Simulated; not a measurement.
**C$_{2}$F$_{3}$O (SMILES O=[C+]C(F)(F)F) (charge +1): density, localisation and related maps**

Input

```
crystal:
  periodic: [false, false, false]
  atoms:
    - symbol: C
      position_ang: [-0.470401, 0.354977, 0.626301]
    - symbol: C
      position_ang: [-0.787907, 0.054175, -0.989420]
    - symbol: F
      position_ang: [-2.068983, -0.093874, -1.045251]
    - symbol: F
      position_ang: [-0.124472, -1.020693, -1.255183]
    - symbol: F
      position_ang: [-0.354628, 1.102693, -1.605073]
    - symbol: O
      position_ang: [-0.259550, 0.554882, 1.699826]
basis:
  gaussian:
    orbitals: def2-TZVPD
total_charge: 1
output: {forces: true, orbitals: {seedname: orbitals}}
hamiltonian:
  xc: pbe0
```

Run with:

```sh
dft run input.yaml --threads 1 --pin off --max-ram 2610MiB --events-out events.jsonl --progress --plain --runs-dir runs
```

Geometry: B3LYP-D3(BJ)/def2-SVP.

Method: isolated molecule in a Gaussian basis; Kohn-Sham density functional theory, functional PBE0.

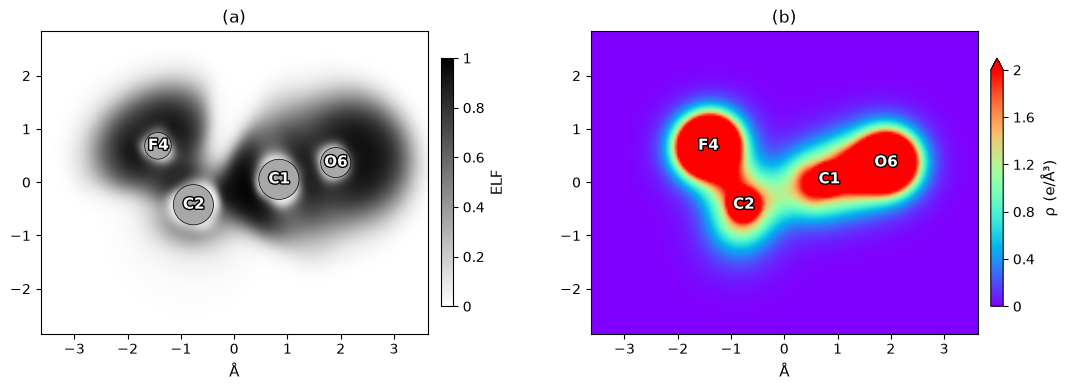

Figure 1. (a) ELF; (b) total electron density on the plane of atoms C1, C2 and F4. Grey discs cover the atomic cores in the ELF map.

Q: What do the fields say about this system?

A: The plane passes through C, F and O nuclei.
C–O (1.11 Å): ρ at the midpoint is about 4.4 e/Å³; the ELF peaks at about 0.85 between the atoms: a short, multiple covalent bond.
C–F (1.29 Å): ρ at the midpoint is about 2.8 e/Å³; the ELF peaks at about 0.85 between the atoms; a polar covalent bond.
C–C (1.67 Å): ρ is about 1.2 e/Å³ halfway; the ELF peaks at about 1 between the atoms; a covalent bond.
The ELF also peaks beside F4 and O6, away from the bonds: lone-pair regions.

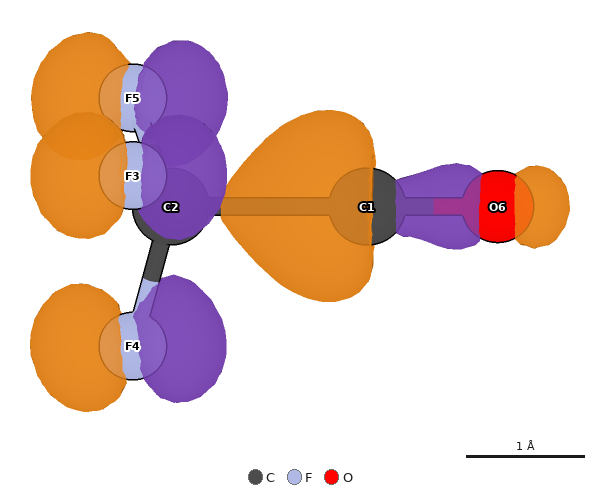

Figure 2. The HOMO−1 at ±0.2 Å⁻³ᐟ² (orange and purple are the two phases), seen from one side.

Q: Where does this orbital lie, and at what energy?

A: Its weight (Hirshfeld) is mainly on C1 (about 25 %), F3 (about 20 %), F4 (about 20 %), F5 (about 20 %) and C2 (about 10 %). Its energy is −19.60 eV.

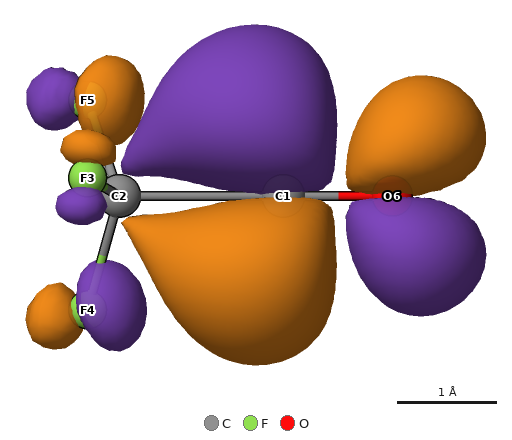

Figure 3. The LUMO at ±0.1 Å⁻³ᐟ² (orange and purple are the two phases), seen from one side.

Q: Where does this orbital lie, and at what energy?

A: It lies mainly on C1 (about 55 %) and O6 (about 30 %); π-antibonding (π*) across C1–O6. It is one of a degenerate set, so its orientation is arbitrary. Its energy is −9.34 eV.

Run time: the run behind this (6 atoms in its input) took 26 s of wall time on one thread of Intel Xeon at 2.5 GHz (Skylake/Cascade Lake). The host was shared, and the program was a development build.
